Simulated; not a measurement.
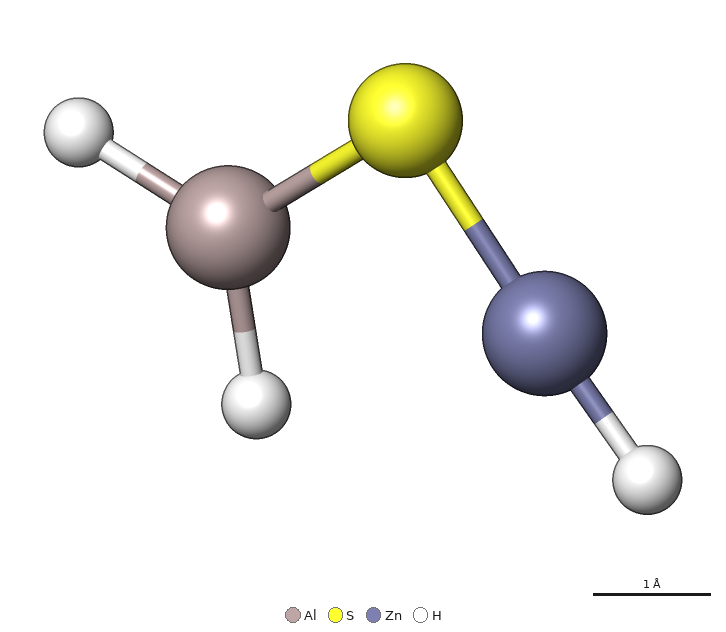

A ball-and-stick model of a molecule. Every bond is drawn as one stick, whatever its order.

The computed structure is the end point of a PBE0-D4/def2-TZVP optimisation. No frequency run is at hand to confirm it as a minimum.

Question: What is the molecular formula?

Answer: AlH3SZn, 6 atoms: 1 aluminium, 3 hydrogen, 1 sulfur and 1 zinc.

Question: How many bonds of each kind are drawn?

Answer: 2 Al–H, 1 Al–S, 1 S–Zn, 1 Zn–H. Sticks follow a distance rule.

The parts below concern this one geometry. Atoms keep their numbers from picture to picture.

Geometry

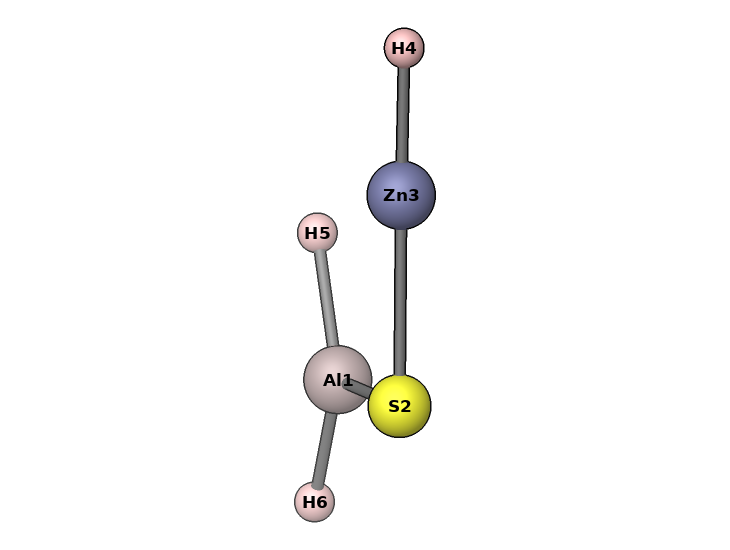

Al1 lies behind S2. The molecule seen a little off the S2–Al1 bond, S2 in front. Distant atoms are faded towards the background colour. No frequency run is at hand to confirm it as a minimum.

Question: What is the torsion angle Zn3–S2–Al1–H5? The sign is positive where the front bond must turn clockwise to cover the back bond.

Answer: 0°, synperiplanar (eclipsed).

Electronic properties

No frequency run is at hand to confirm it as a minimum. Level of theory: RKS PBE0-D4/def2-TZVPP.

What does the calculation give?

- HOMO energy (Kohn–Sham orbital): −7.78 eV
- LUMO energy (Kohn–Sham orbital): −1.41 eV
- HOMO–LUMO gap: 6.37 eV

Dipole moment

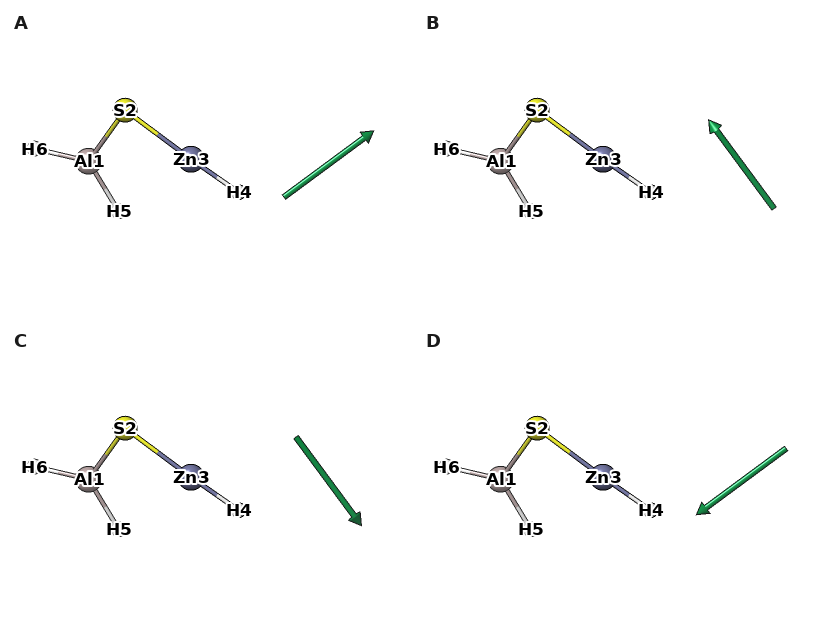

The same molecule four times, each with an arrow. No frequency run is at hand to confirm it as a minimum. Level of theory: RKS PBE0-D4/def2-TZVP.

Question: Which arrow points along the dipole moment, from the negative to the positive end?

Answer: C. The dipole moment is 0.77 D; it points from the side of H6 to the side of H4 (the outermost atoms at the two ends).

Charges

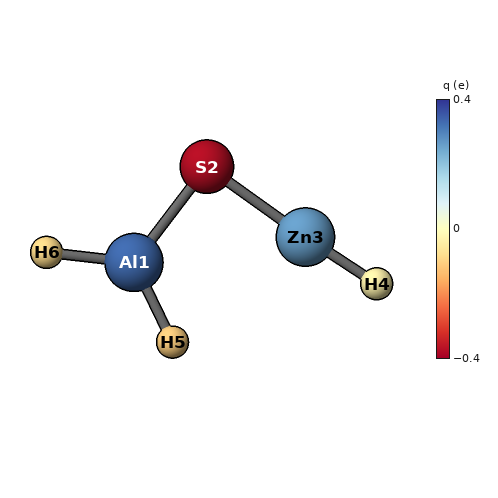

Atoms are coloured by their Mulliken charges. No frequency run is at hand to confirm it as a minimum. Properties computed with RKS PBE0-D4/def2-TZVP.

Give the Mulliken charges atom by atom.

```csv
atom,value (e)
Al1,0.33
S2,−0.37
Zn3,0.26
H4,−0.03
H5,−0.10
H6,−0.08
```

Mulliken values depend strongly on the basis set and can even reverse the polarity of a bond.

Wall time of the runs with 6 atoms in the input: PBE0-D4/def2-TZVPP, 4.9 s; PBE0-D4/def2-TZVP, 27 s. They ran on 2 threads of Arm Neoverse V1. Launch command: `dft run in.yaml --threads 2 --pin off --events-out ev --progress --plain --max-ram 4352MiB`. The times give a sense of scale, and aren't a controlled comparison. The hosts were shared, and the program was a development build.
